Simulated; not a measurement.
# Changing one interface of CoSi2/GaP/CoSi2

Aim: how does a layer inserted at one face change the conductance of CoSi2/GaP/CoSi2? Both electrodes are CoSi2 fluorite(111) turned by 180 degrees (type B); the barrier is GaP zinc blende(111) (whole bilayers). In the first transport cell, after relaxation, the nearest pair of electrode and barrier is Si–P at 2.30 Å, along the normal, at the lower face and Si–Ga at 2.51 Å, along the normal, at the upper one. Added layers are forced onto the same net, whatever their own spacing. All share a net of side 3.843 Å, which strains the lower electrode by +1.4 % and the barrier by -1.4 %, against typed lattice constants near PBE's. The first steps treat the bulk electrodes alone.

Calculated with an electronic-structure code; PBE DFT, plane waves, PAW files, in the first sound run; inputs show where later runs differ.

### 1. Set-up

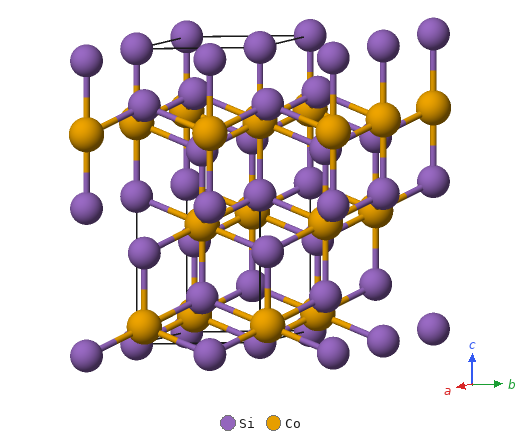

Start, viewed slightly off an axis; silicon purple, cobalt orange. 2×2×1 cells are drawn. Bonds to atoms that aren't drawn are left out. Some periodic images of atoms are drawn too.

### 2. Layer spacing of the electrode

The electrode is held to the junction's net and relaxed along the normal; its spacing is used for the ideal lead layers.

input.yaml reads:

```yaml
crystal:
  lattice:
    - [3.843, 0.0, 0.0]
    - [-1.9215, 3.3281356267, 0.0]
    - [0.0, 0.0, 9.1930746015]
  atoms:
    - { symbol: Si, position: [0.0, 0.0, 0.0] }
    - { symbol: Co, position: [0.6666666667, 0.3333333333, 0.0833333333] }
    - { symbol: Si, position: [0.3333333333, 0.6666666667, 0.1666666667] }
    - { symbol: Si, position: [0.6666666667, 0.3333333333, 0.3333333333] }
    - { symbol: Co, position: [0.3333333333, 0.6666666667, 0.4166666667] }
    - { symbol: Si, position: [0.0, 0.0, 0.5] }
    - { symbol: Si, position: [0.3333333333, 0.6666666667, 0.6666666667] }
    - { symbol: Co, position: [0.0, 0.0, 0.75] }
    - { symbol: Si, position: [0.6666666667, 0.3333333333, 0.8333333333] }
kpoints:
  mp_grid: { grid: [12, 12, 3] }
scf:
  occupations: { method: fermi_dirac, width: 0.1 }
  max_iter: 150
hamiltonian:
  xc: pbe
relax:
  f_tol: 0.01
  max_steps: 40
  cell: { fix: [a, b, angles] }
```

Launch:

```console
$ dft run input.yaml --threads 8 --pin off --max-ram 24576MiB --backend cpu --events-out ev --progress --plain --runs-dir out
```

Numbers of over 12 decimals in the logs are rounded to 6 here.

Output:

```text
Engine: dft, aarch64-unknown-linux-gnu
Pseudopotentials: kind: paw
Pseudopotential: Si, paw, valence charge 4, recommended cutoff 420 eV (normal), Si.paw
Pseudopotential: Co, paw, valence charge 17, recommended cutoff 420 eV (normal), Co.paw
Functional definition: PBE
  parameter kappa = 0.804
  parameter beta = 0.066725
  exchange = pbe_x(kappa = kappa, mu = beta*pi^2/3)
  correlation = pbe_c(beta = beta)
Crystal: 9 atoms, lattice volume = 117.580 Å³
Basis set: ecut = 420 eV, 2275 PW (Γ), exchange–correlation on 54×54×128 points (8 copies of the dense FFT grid, shifted against one another)
Bands: 47, of which v1, the nominal top of the filled ones, is band 38 counted from 1 (37 counted from 0)
Symmetry: 36 space group operations
Space group: R-3m (ITA 166), of the structure as read, at distance tolerance 4.9e-5 Å
k-points: 50 of 432
Non-local potential: Si, projectors of the file, l = 0: 2, l = 1: 2, l = 2: 2
Non-local potential: Co, projectors of the file, l = 0: 3, l = 1: 2, l = 2: 3, l = 3: 1
PAW form: soft (Blöchl's): semilocal exchange-correlation on the pseudo side does not see the compensation charge
PAW one-centre angular grid: Si, 110 points (default); XC on 64 Gauss nodes
PAW one-centre angular grid: Co, 590 points (default); XC on 64 Gauss nodes
Initial density: superposition of atomic densities (neutral atoms: chi_scale 0, normalization atom), corrected by the library's trained network
Initial wavefunctions: pseudopotential atomic-orbital guess
Functional: x = pbe(κ = 0.804, μ = 0.219515), c = pbe(β = 0.066725)
SCF iter   1: F=—  HF=-19197.540344 eV  |F-HF|=—  |Δ(HF+E_count)|=         —  Δρ=4.32e-3  dr2=2.34e-2  ethr=1.77e-3  ⟨swp⟩=7.4  Hψ=9951  notcnv=0  defer=9
preconditioner: auto → Kerker (q_TF=auto, 2.531 Å⁻¹)  [metal: Δε(μ)=0.016 eV  Ē_g=7.048 eV  σ=0.100 eV  W_gap=0.04  n_scr=36 (ndim 8)  ℏωp=24.5 eV  f_vac=0.003  D(μ)=2.94/eV (n_scr^D=24)]
SCF iter   2: F=—  HF=-19197.540474 eV  |F-HF|=—  |Δ(HF+E_count)|=   1.29e-4  Δρ=3.41e-3  dr2=1.57e-2  ethr=3.12e-5  ⟨swp⟩=1.9  Hψ=3481  notcnv=0  defer=11
SCF iter   3: F=—  HF=-19197.542110 eV  |F-HF|=—  |Δ(HF+E_count)|=   1.64e-3  Δρ=5.29e-3  dr2=2.15e-2  ethr=2.09e-5  ⟨swp⟩=2.0  Hψ=3293  notcnv=0  defer=15
SCF iter   4: F=—  HF=-19197.540647 eV  |F-HF|=—  |Δ(HF+E_count)|=   1.46e-3  Δρ=2.79e-3  dr2=6.17e-3  ethr=2.09e-5  ⟨swp⟩=1.0  Hψ=2300  notcnv=0  defer=14
SCF iter   5: F=—  HF=-19197.540245 eV  |F-HF|=—  |Δ(HF+E_count)|=   4.03e-4  Δρ=1.05e-3  dr2=9.01e-4  ethr=8.23e-6  ⟨swp⟩=1.0  Hψ=2300  notcnv=0  defer=11
SCF iter   6: F=—  HF=-19197.540184 eV  |F-HF|=—  |Δ(HF+E_count)|=   6.03e-5  Δρ=1.42e-4  dr2=1.89e-5  ethr=1.20e-6  ⟨swp⟩=2.0  Hψ=2702  notcnv=0  defer=11
SCF iter   7: F=—  HF=-19197.540145 eV  |F-HF|=—  |Δ(HF+E_count)|=   3.97e-5  Δρ=3.83e-5  dr2=1.36e-6  ethr=2.52e-8  ⟨swp⟩=2.2  Hψ=3415  notcnv=0  defer=11
SCF iter   8: F=—  HF=-19197.540145 eV  |F-HF|=—  |Δ(HF+E_count)|=   4.48e-8  Δρ=1.12e-5  dr2=1.01e-7  ethr=1.33e-10  ⟨swp⟩=3.6  Hψ=9761  notcnv=0
SCF iter   9: F=-19197.540145 eV  HF=-19197.540145 eV  |F-HF|=2.19e-8  |Δ(HF+E_count)|=   6.96e-9  Δρ=5.52e-6  dr2=2.52e-8  ethr=1.33e-10  ⟨swp⟩=3.4  Hψ=6379  notcnv=0
SCF 1 converged in 9 iterations: F = -19197.540145 eV  dr2 = 2.52e-8
  greatest PAW one-centre occupation: 1.000 electrons in one spin orbital (limit 2), on the Co atom at site 7 (counted from 0), in its partial waves of l = 0
relax step   1: F+E_penalty+E_count = -19197.54014467 eV  Δ(F+E_penalty+E_count) = +0.000e0 eV  max|allowed force component| = 2.404e-1 eV/Å  Δτ_max = 0.0000 Å  P = -2.929 GPa  Ω = 117.580 Å³  fix = [a, b, alpha, beta, gamma]  reactions: a -5.256, b -5.256 GPa  (9 SCF iters, dr2 threshold 1.00e-7 eV, accepted)
Crystal: 9 atoms, lattice volume = 117.593 Å³
Initial density: handed on by an earlier stage of this run
Initial wavefunctions: those handed on with the density
iter 1 solved again at ethr=7.03e-7 eV; its pass at ethr=3.10e-3 eV (dr2=5.27e-4 eV) is discarded
SCF iter   1: F=—  HF=-19197.549633 eV  |F-HF|=—  |Δ(HF+E_count)|=         —  Δρ=6.68e-4  dr2=5.98e-4  ethr=7.03e-7  ⟨swp⟩=2.4  Hψ=9897  notcnv=0
preconditioner: auto → Kerker (q_TF=auto, 2.531 Å⁻¹)  [metal: Δε(μ)=0.027 eV  Ē_g=7.050 eV  σ=0.100 eV  W_gap=0.07  n_scr=36 (ndim 8)  ℏωp=24.5 eV  f_vac=0.000  D(μ)=2.90/eV (n_scr^D=24)]
SCF iter   2: F=—  HF=-19197.549477 eV  |F-HF|=—  |Δ(HF+E_count)|=   1.56e-4  Δρ=3.99e-4  dr2=2.24e-4  ethr=7.03e-7  ⟨swp⟩=1.0  Hψ=2350  notcnv=0
SCF iter   3: F=—  HF=-19197.549409 eV  |F-HF|=—  |Δ(HF+E_count)|=   6.83e-5  Δρ=5.42e-5  dr2=2.80e-6  ethr=2.99e-7  ⟨swp⟩=2.0  Hψ=3489  notcnv=0
iter 4 did not close the SCF: its close was put off for the readings that it lacked (scf_convergence_deferred on its scf_iter line)
SCF iter   4: F=-19197.549408 eV  HF=-19197.549408 eV  |F-HF|=9.69e-8  |Δ(HF+E_count)|=   6.16e-7  Δρ=1.86e-5  dr2=2.37e-7  ethr=3.74e-9  ⟨swp⟩=2.0  Hψ=3528  notcnv=0
iter 5 did not close the SCF: its close was put off for the readings that it lacked (scf_convergence_deferred on its scf_iter line)
SCF iter   5: F=-19197.549408 eV  HF=-19197.549408 eV  |F-HF|=3.28e-9  |Δ(HF+E_count)|=  1.13e-10  Δρ=4.38e-6  dr2=8.99e-9  ethr=3.16e-10  ⟨swp⟩=2.2  Hψ=3240  notcnv=0
SCF iter   6: F=-19197.549408 eV  HF=-19197.549408 eV  |F-HF|=1.02e-10  |Δ(HF+E_count)|=   1.19e-9  Δρ=1.01e-6  dr2=9.14e-10  ethr=1.20e-11  ⟨swp⟩=1.1  Hψ=6308  notcnv=0
SCF 2 converged in 6 iterations: F = -19197.549408 eV  dr2 = 9.14e-10
relax step   2: F+E_penalty+E_count = -19197.54940793 eV  Δ(F+E_penalty+E_count) = -9.263e-3 eV  max|allowed force component| = 1.486e-1 eV/Å  Δτ_max = 0.0078 Å  P = -2.997 GPa  Ω = 117.593 Å³  energy of the carried Pulay correction = -5.661e-6 eV  fix = [a, b, alpha, beta, gamma]  reactions: a -4.995, b -4.995 GPa  (6 SCF iters, dr2 threshold 9.00e-7 eV, accepted)
Crystal: 9 atoms, lattice volume = 117.521 Å³
iter 1 solved again at ethr=1.75e-6 eV; its pass at ethr=3.10e-3 eV (dr2=1.31e-3 eV) is discarded
SCF iter   1: F=—  HF=-19197.555692 eV  |F-HF|=—  |Δ(HF+E_count)|=         —  Δρ=1.10e-3  dr2=1.48e-3  ethr=1.75e-6  ⟨swp⟩=2.5  Hψ=10091  notcnv=0
preconditioner: auto → Kerker (q_TF=auto, 2.532 Å⁻¹)  [metal: Δε(μ)=0.023 eV  Ē_g=7.055 eV  σ=0.100 eV  W_gap=0.06  n_scr=36 (ndim 8)  ℏωp=24.5 eV  f_vac=0.000  D(μ)=2.88/eV (n_scr^D=24)]
SCF iter   2: F=—  HF=-19197.555423 eV  |F-HF|=—  |Δ(HF+E_count)|=   2.69e-4  Δρ=6.54e-4  dr2=5.59e-4  ethr=1.75e-6  ⟨swp⟩=1.0  Hψ=2350  notcnv=0
SCF iter   3: F=—  HF=-19197.555229 eV  |F-HF|=—  |Δ(HF+E_count)|=   1.93e-4  Δρ=8.52e-5  dr2=6.74e-6  ethr=7.45e-7  ⟨swp⟩=2.0  Hψ=3498  notcnv=0
iter 4 did not close the SCF: its close was put off for the readings that it lacked (scf_convergence_deferred on its scf_iter line)
SCF iter   4: F=-19197.555228 eV  HF=-19197.555228 eV  |F-HF|=2.77e-7  |Δ(HF+E_count)|=   1.49e-6  Δρ=2.78e-5  dr2=5.76e-7  ethr=8.99e-9  ⟨swp⟩=2.0  Hψ=3592  notcnv=0
iter 5 did not close the SCF: its close was put off for the readings that it lacked (scf_convergence_deferred on its scf_iter line)
SCF iter   5: F=-19197.555228 eV  HF=-19197.555228 eV  |F-HF|=8.72e-9  |Δ(HF+E_count)|=   1.01e-8  Δρ=7.93e-6  dr2=3.85e-8  ethr=7.68e-10  ⟨swp⟩=2.3  Hψ=3230  notcnv=0
SCF iter   6: F=-19197.555228 eV  HF=-19197.555228 eV  |F-HF|=1.64e-9  |Δ(HF+E_count)|=   1.83e-9  Δρ=1.89e-6  dr2=5.13e-9  ethr=5.13e-11  ⟨swp⟩=2.0  Hψ=6959  notcnv=0
SCF 3 converged in 6 iterations: F = -19197.555228 eV  dr2 = 5.13e-9
relax step   3: F+E_penalty+E_count = -19197.55522787 eV  Δ(F+E_penalty+E_count) = -5.820e-3 eV  max|allowed force component| = 1.569e-3 eV/Å  Δτ_max = 0.0134 Å  P = -2.934 GPa  Ω = 117.521 Å³  energy of the carried Pulay correction = +2.516e-5 eV  fix = [a, b, alpha, beta, gamma]  reactions: a -4.474, b -4.474 GPa  (6 SCF iters, dr2 threshold 9.00e-7 eV, accepted)
[...]
relax step   4: F+E_penalty+E_count = -19197.55521553 eV  Δ(F+E_penalty+E_count) = +1.234e-5 eV  max|allowed force component| = 1.238e-4 eV/Å  Δτ_max = 0.0004 Å  P = -3.034 GPa  Ω = 117.591 Å³  energy of the carried Pulay correction = -4.933e-6 eV  fix = [a, b, alpha, beta, gamma]  reactions: a -4.523, b -4.523 GPa  (6 SCF iters, dr2 threshold 5.24e-8 eV, accepted)
[...]
relax step   5: F+E_penalty+E_count = -19197.55522848 eV  Δ(F+E_penalty+E_count) = -1.295e-5 eV  max|allowed force component| = 1.699e-4 eV/Å  Δτ_max = 0.0002 Å  P = -3.003 GPa  Ω = 117.569 Å³  energy of the carried Pulay correction = +4.469e-6 eV  fix = [a, b, alpha, beta, gamma]  reactions: a -4.506, b -4.506 GPa  (6 SCF iters, dr2 threshold 7.97e-9 eV, accepted)
Initial wavefunctions: pseudopotential atomic-orbital guess (no wavefunctions were taken with the density)
iter 1 solved again at ethr=4.45e-6 eV; its pass at ethr=3.10e-3 eV (dr2=3.33e-3 eV) is discarded
SCF iter   1: F=—  HF=-19197.555260 eV  |F-HF|=—  |Δ(HF+E_count)|=         —  Δρ=2.31e-6  dr2=2.40e-9  ethr=4.45e-6  ⟨swp⟩=2.9  Hψ=14739  notcnv=0
eigensolver tolerance schedule: the retry pair's looser diagonalisation over-reported the residual by 1386284.96 of it (diagonalisation noise at an unbounded share of the residual, at the tolerance the schedule requests for it); recorded, not acted on — ethr = c·dr2/N_el stays at c = 1.0e-1
SCF iter   2: F=—  HF=-19197.555223 eV  |F-HF|=—  |Δ(HF+E_count)|=   3.66e-5  Δρ=7.66e-7  dr2=3.42e-10  ethr=3.21e-12  ⟨swp⟩=4.1  Hψ=7173  notcnv=0
SCF iter   3: F=—  HF=-19197.555223 eV  |F-HF|=—  |Δ(HF+E_count)|=  3.64e-12  Δρ=4.67e-7  dr2=1.82e-10  ethr=1.00e-12  ⟨swp⟩=1.0  Hψ=2350  notcnv=0
iter 4 did not close the SCF: its close was put off for the readings that it lacked (scf_convergence_deferred on its scf_iter line)
SCF iter   4: F=-19197.555223 eV  HF=-19197.555223 eV  |F-HF|=7.28e-12  |Δ(HF+E_count)|=  3.27e-11  Δρ=1.67e-7  dr2=4.16e-11  ethr=1.00e-12  ⟨swp⟩=1.0  Hψ=2350  notcnv=0
iter 5 did not close the SCF: its close was put off for the readings that it lacked (scf_convergence_deferred on its scf_iter line)
SCF iter   5: F=-19197.555223 eV  HF=-19197.555223 eV  |F-HF|=1.09e-11  |Δ(HF+E_count)|=  1.82e-11  Δρ=4.32e-8  dr2=3.71e-12  ethr=1.00e-12  ⟨swp⟩=1.0  Hψ=2350  notcnv=0
iter 6 did not close the SCF: its close was put off for the readings that it lacked (scf_convergence_deferred on its scf_iter line)
SCF iter   6: F=-19197.555223 eV  HF=-19197.555223 eV  |F-HF|=7.28e-12  |Δ(HF+E_count)|=  7.28e-12  Δρ=2.99e-8  dr2=6.02e-13  ethr=1.00e-12  ⟨swp⟩=1.0  Hψ=2350  notcnv=0
iter 7 did not close the SCF: its close was put off for the readings that it lacked (scf_convergence_deferred on its scf_iter line)
SCF iter   7: F=-19197.555223 eV  HF=-19197.555223 eV  |F-HF|=1.09e-11  |Δ(HF+E_count)|=  3.64e-12  Δρ=1.06e-8  dr2=6.96e-14  ethr=1.00e-12  ⟨swp⟩=1.0  Hψ=2350  notcnv=0
SCF iter   8: F=-19197.555223 eV  HF=-19197.555223 eV  |F-HF|=0.00e0  |Δ(HF+E_count)|=  3.64e-12  Δρ=6.78e-10  dr2=2.60e-16  ethr=1.00e-12  ⟨swp⟩=1.0  Hψ=4900  notcnv=0
SCF 6 converged in 8 iterations: F = -19197.555223 eV  dr2 = 2.60e-16
relax step   6: F+E_penalty+E_count = -19197.55522344 eV  Δ(F+E_penalty+E_count) = +5.037e-6 eV  max|allowed force component| = 1.699e-4 eV/Å  Δτ_max = 0.0000 Å  P = -3.003 GPa  Ω = 117.569 Å³  fix = [a, b, alpha, beta, gamma]  reactions: a -4.506, b -4.506 GPa  stress off target by 2.60e-3 GPa on what of the cell is left free  SCF on the basis re-selected at this cell (its energy is not comparable with the rows above)  (8 SCF iters)
basis re-selected at this cell: Δ(F+E_penalty+E_count) = +5.037e-6 eV, ΔP = -0.000 GPa vs the last step (what re-selecting the basis moved, of the pressure what is left beyond the Pulay correction that the steps carried, after the strain that the cell walked since its last selection, with what the two solves' SCF thresholds leave and, on support functions, any second-order correction that the steps lacked; it is no m [...]
SCF converged after 8 iterations
Free energy (F): -19197.555223 eV
Harris-Foulkes:  -19197.555223 eV  (|F-HF|=0.00e0)
Internal energy: -19197.455423 eV  (E = F + TS)
E sigma→0 (E₀):  -19197.505323 eV
Entropy (-TS):   -0.099800 eV (-11.089 meV/atom)
Fermi energy:    12.554056 eV
--- Per-component energies (eV) ---
  E_band       = -872.455787
  E_kinetic    = 1637.576476
  E_local      = -12356.596705  (includes V_loc(G=0)·N_el)
  E_nonlocal   = 1503.173110
  E_hartree    = 5371.725712
  E_xc         = -820.427895
  E_vxc        = -913.266772  (∫ρ·V_xc dr)
  E_paw        = -7623.640966  (= ΣΔE_a)
  E_vpaw       = -1486.793629  (= ΣTr[D̂ρ^β])
  E_aug_tail   = 0.000309  (compensation charges beyond the density's cutoff)
  E_ewald      = -6909.265465
  E_smearing   = -0.099800  (= −TS)
  E_closure    = 0.000000  (closes the sum)
  Σ components = -19197.555223   (vs F -19197.555223, Δ=0.00e0)
--- Forces (eV/Å), atoms counted from 1 ---
  atom   1  Si     0.00000000     0.00000000    -0.00016990
  atom   2  Co     0.00000000     0.00000000     0.00000000
  atom   3  Si    -0.00000000    -0.00000000     0.00016990
  atom   4  Si    -0.00000000     0.00000000    -0.00016990
  atom   5  Co     0.00000000    -0.00000000     0.00000000
  atom   6  Si     0.00000000    -0.00000000     0.00016990
  atom   7  Si    -0.00000000     0.00000000    -0.00016990
  atom   8  Co    -0.00000000     0.00000000     0.00000000
  atom   9  Si    -0.00000000    -0.00000000     0.00016990
  max |Σ_I F_I| component: 1.17e-16 eV/Å
--- Stress (GPa, compression-positive) ---
       -4.506404      -0.000000      -0.000000
       -0.000000      -4.506404       0.000000
       -0.000000       0.000000       0.002596
  P = ⅓ Tr σ = -3.0034 GPa (-30.034 kbar)
--- Relaxed structure (5 steps of the walk, 5 accepted, 1 SCFs on fresh bases) ---
  F+E_penalty+E_count = -19197.55522344 eV   max|allowed force component| = 1.699e-4 eV/Å   (the final SCF, on the basis selected at the relaxed cell)
  cell:  # Å, volume = 117.5693 Å³
    - [3.843000, 0, 0]
    - [-1.921500, 3.328136, 0]
    - [0, 0, 9.192261]
  atoms:
    - { symbol: Si, position: [7.039201489744904e-19, 0, 0.00229537] }
    - { symbol: Co, position: [0.666667, 0.333333, 0.083333] }
    - { symbol: Si, position: [0.333333, 0.666667, 0.164371] }
    - { symbol: Si, position: [0.666667, 0.333333, 0.335629] }
    - { symbol: Co, position: [0.333333, 0.666667, 0.416667] }
    - { symbol: Si, position: [-7.039201489744897e-19, 0, 0.497705] }
    - { symbol: Si, position: [0.333333, 0.666667, 0.668962] }
    - { symbol: Co, position: [0, 0, 0.75] }
    - { symbol: Si, position: [0.666667, 0.333333, 0.831038] }
```

Wall time 21 s (8 threads of Arm Neoverse N1, shared host); peak memory 0.73 GiB; 2.6 min of CPU time.

This run has no spin polarisation, although Co can carry a moment.

Relaxation path:

| step | energy less that of the first step (eV) | largest force component (eV/Å) | pressure (GPa) | volume (Å³) |
| --- | --- | --- | --- | --- |
| 1 | 0.0000 | 0.2404 | -2.93 | 117.58 |
| 2 | -0.0093 | 0.1486 | -3.00 | 117.59 |
| 3 | -0.0151 | 0.0016 | -2.93 | 117.52 |
| 4 | -0.0151 | 0.0001 | -3.03 | 117.59 |
| 5 | -0.0151 | 0.0002 | -3.00 | 117.57 |
| 6* | -0.0151 | 0.0002 | -3.00 | 117.57 |

Relaxation steps marked * repeat the geometry before them on a plane-wave basis chosen anew for their cell, so energy and pressure can jump there.

The run keeps the 36 symmetry operations that it works with, so distortions that break them were not tested.

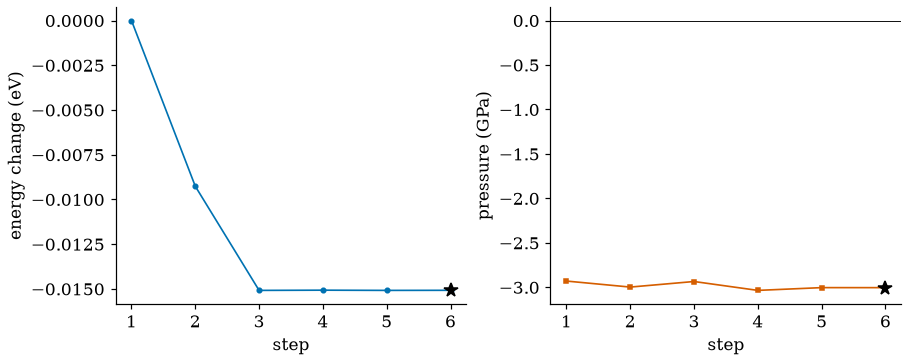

Energy and pressure along the relaxation. Stars mark steps on a basis chosen anew.

| conventional cell, symmetrised | before | after | change |
| --- | --- | --- | --- |
| a (Å) | 3.843 | 3.843 | -0.0 % |
| b (Å) | 3.843 | 3.843 | -0.0 % |
| c (Å) | 9.193 | 9.192 | -0.0 % |
| volume (Å³/atom) | 13.06 | 13.06 | -0.0 % |

The atoms that moved most (Å, as changes of fractional coordinates times the final cell):

| atom | dx | dy | dz | length |
| --- | --- | --- | --- | --- |
| Si6 | 0.000 | 0.000 | -0.021 | 0.021 |
| Si1 | 0.000 | 0.000 | 0.021 | 0.021 |
| Si4 | 0.000 | 0.000 | 0.021 | 0.021 |
| Si3 | 0.000 | 0.000 | -0.021 | 0.021 |
| Si7 | 0.000 | 0.000 | 0.021 | 0.021 |
| Si9 | 0.000 | 0.000 | -0.021 | 0.021 |

Final coordinates:

```cif
data_structure
_symmetry_space_group_name_H-M 'P 1'
_symmetry_Int_Tables_number 1
_cell_length_a 3.8430
_cell_length_b 3.8430
_cell_length_c 9.1923
_cell_angle_alpha 90.000
_cell_angle_beta 90.000
_cell_angle_gamma 120.000
_cell_volume 117.57
loop_
_atom_site_label
_atom_site_type_symbol
_atom_site_fract_x
_atom_site_fract_y
_atom_site_fract_z
_atom_site_occupancy
Si1 Si 0.00000 0.00000 0.00230 1
Co2 Co 0.66667 0.33333 0.08333 1
Si3 Si 0.33333 0.66667 0.16437 1
Si4 Si 0.66667 0.33333 0.33563 1
Co5 Co 0.33333 0.66667 0.41667 1
Si6 Si 0.00000 0.00000 0.49770 1
Si7 Si 0.33333 0.66667 0.66896 1
Co8 Co 0.00000 0.00000 0.75000 1
Si9 Si 0.66667 0.33333 0.83104 1
```

Numbers from this step:

```
free energy  : -19197.5552 eV
Fermi energy : 12.55 eV
pressure     : -3.003 GPa
```

The relaxation ends with a largest force component of 1.7e-4 eV/Å.

(Continued in part 2 of 7.)

[Logs are printed without paths, hosts, clocks, repeated set-up lines and the standing remarks that a program may print on its own settings, such as how far it seeks lower states.]

[Hosts, paths, dates, database ids (printed as entryN), source tags and the programs' standing remarks are cut or masked in the printed files.]
